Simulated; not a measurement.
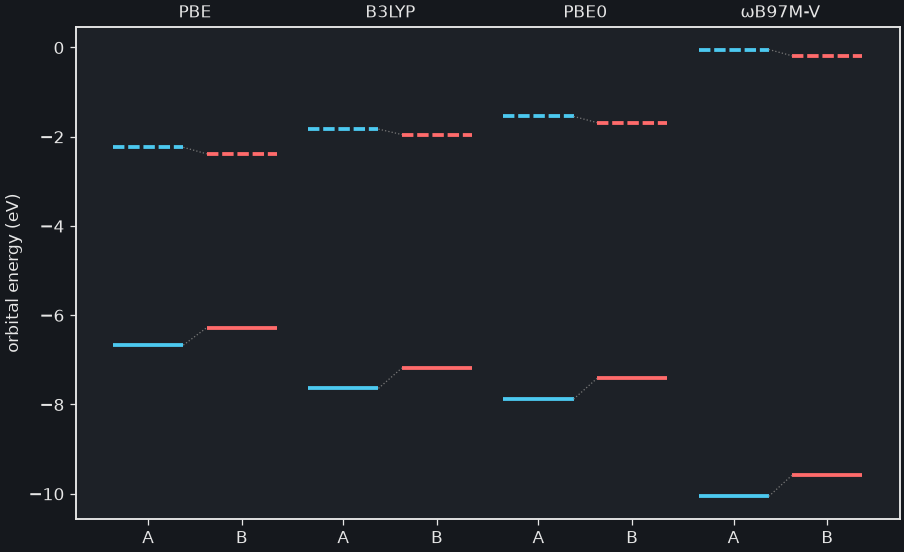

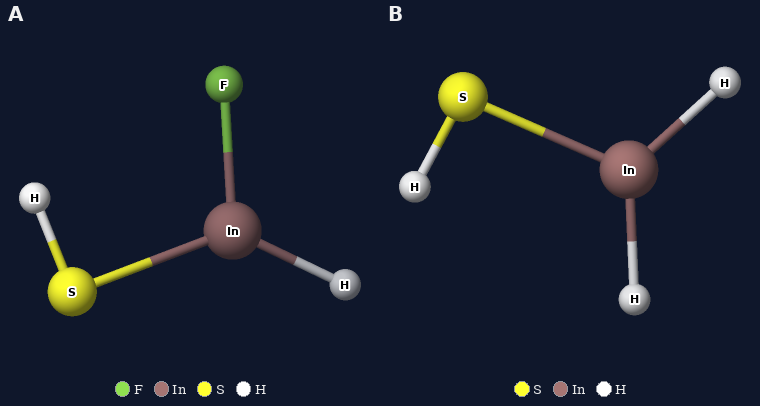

One change: A, InH₂SF (SMILES [F][InH][SH]), becomes B, InH₃S (SMILES [SH][InH2]). F on In is replaced by H. HOMO (solid) and LUMO (dashed) computed in def2-TZVPP at PBE0-D4/def2-TZVP geometries, both minima by their frequencies, gas phase.

What does the change do to HOMO and LUMO?

PBE: the HOMO rises by 0.39 eV, the LUMO falls by 0.15 eV, and the separation goes from 4.43 to 3.89 eV. B3LYP: the HOMO rises by 0.46 eV, the LUMO falls by 0.12 eV, and the separation goes from 5.81 to 5.23 eV. PBE0: the HOMO rises by 0.46 eV, the LUMO falls by 0.14 eV, and the separation goes from 6.33 to 5.73 eV. ωB97M-V: the HOMO rises by 0.48 eV, the LUMO falls by 0.14 eV, and the separation goes from 10.01 to 9.39 eV.

Do the functionals agree on the effect?

They agree on the direction for both levels; the HOMO shift lies between 0.39 and 0.48 eV and the LUMO shift between −0.15 and −0.12 eV, while the separations themselves differ by up to 5.6 eV between functionals.

Note: core potentials past krypton; spin-orbit coupling is left out, and with In it can shift these values.
